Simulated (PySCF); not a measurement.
Atomic calculation for Xe⁺

Xe⁺, configuration 1s2 2s2 2p6 3s2 3p6 3d10 4s2 4p6 4d10 5s2 5p5, multiplicity 2. Computed at this level: unrestricted PBE, STO-3G, non-relativistic, point nucleus (PySCF).

**The input**
```python
from pyscf import gto, scf, dft, mp, cc
import basis_set_exchange as bse
mol = gto.M(atom="Xe 0 0 0", charge=1, spin=1, symmetry="D2h",
            basis=gto.basis.parse(bse.get_basis("STO-3G", elements=["Xe"], fmt="nwchem", header=False)))
mf = dft.UKS(mol, xc="PBE")
mf.irrep_nelec = {'Ag': (9, 9), 'B1g': (2, 2), 'B2g': (2, 2), 'B3g': (2, 2), 'B1u': (4, 4), 'B2u': (4, 4), 'B3u': (4, 3)}
mf.kernel()
```

The script is an equivalent of what the driver set up; the driver started from orbitals of its own, so the log can be shorter than this script's would be, and it computed the properties (radii, ⟨L²⟩, response) afterwards. It held the occupations shell by shell, which the script's counts by irreducible representation don't always enforce.

Launched within a batch (the task file carries these settings):
```bash
OMP_NUM_THREADS=1 python <driver script> TASK.json OUT
```

**Output (extracts)**
```
damping factor = 0
level_shift factor = 0
DIIS = <class 'pyscf.scf.diis.CDIIS'>
diis_start_cycle = 1
diis_space = 10
diis_damp = 0
SCF conv_tol = 1e-09
SCF conv_tol_grad = None
number electrons alpha = 27  beta = 26
XC functionals = PBE
    J. P. Perdew, K. Burke, and M. Ernzerhof.,  Phys. Rev. Lett. 77, 3865 (1996)
    J. P. Perdew, K. Burke, and M. Ernzerhof.,  Phys. Rev. Lett. 78, 1396 (1997)
    J. P. Perdew, K. Burke, and M. Ernzerhof.,  Phys. Rev. Lett. 77, 3865 (1996)
    J. P. Perdew, K. Burke, and M. Ernzerhof.,  Phys. Rev. Lett. 78, 1396 (1997)
cycle= 1 E= -7163.25484742927  delta_E= -0.000243  |g|= 0.000168  |ddm|= 0.0143
cycle= 2 E= -7163.25484743465  delta_E= -5.37e-09  |g|= 8.64e-07  |ddm|= 7.04e-05
cycle= 3 E= -7163.25484743465  delta_E= -4.55e-12  |g|= 6.24e-11  |ddm|= 3.65e-07
converged SCF energy = -7163.25484743465  <S^2> = 0.75  2S+1 = 2
```

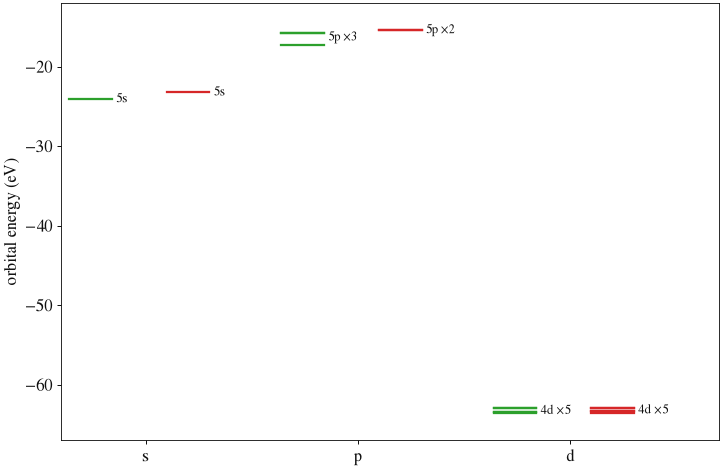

Figure 1. Orbital energies of the mean field, from the top down to −63.6 eV, by angular momentum, α spin at the left of each column and β at the right; ×n counts the orbitals under one label. Empty levels that the record names by l alone aren't drawn. The highest filled orbital is 5p β at −15.4 eV, the lowest empty one p β at −15.6 eV.

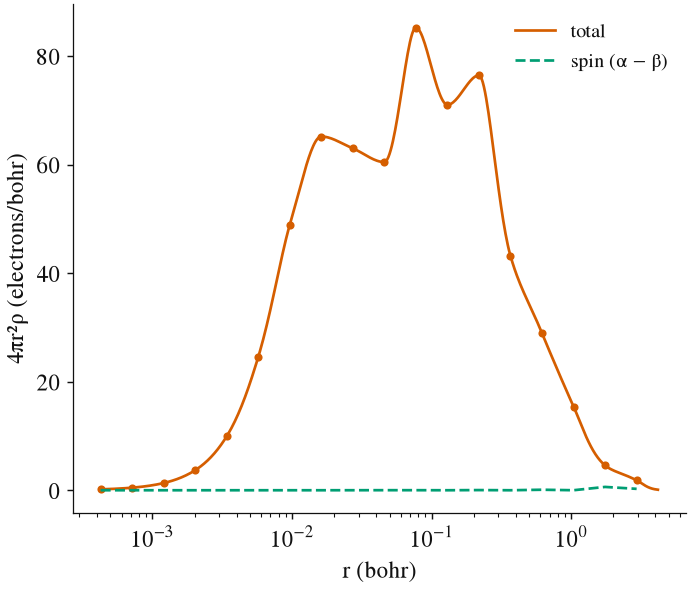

Figure 2. Spherically averaged radial density 4πr²ρ of the mean field and its spin part; markers are the stored points, which are sparse, and the line is a monotone interpolation between them. The largest stored value is 85.2 electrons/bohr at r = 0.077 bohr. Root-mean-square radii of the shells: 3s 0.341, 4d 0.840, 4s 0.842, 4p 0.854, 5s 2.29, 5p 2.29 bohr.

**What the run reported**

```tsv
quantity	value
outcome	converged
total energy	−7163.2548 hartree
kinetic energy	7159.4538 hartree
⟨S²⟩	0.750
⟨L²⟩	2.00
SCF iterations	3
hardware	1 thread of Arm Neoverse V1, 23 GiB of memory available, shared host
```

**What is odd here**

This input holds a deliberate oddity: minimal basis. The program ran to the end. Its numbers are those of this setting; this run alone doesn't show how far the oddity moves them. The driver held the occupations shell by shell, and empty p levels lie below the filled 5p. Relativity is left out, which matters for an atom this heavy.

Time and hardware: the PySCF run behind this took 0.19 s of wall time on one thread of Arm Neoverse V1. The machine was shared with other jobs, which can slow a run. Work shared with other runs, such as the integrals, isn't counted.
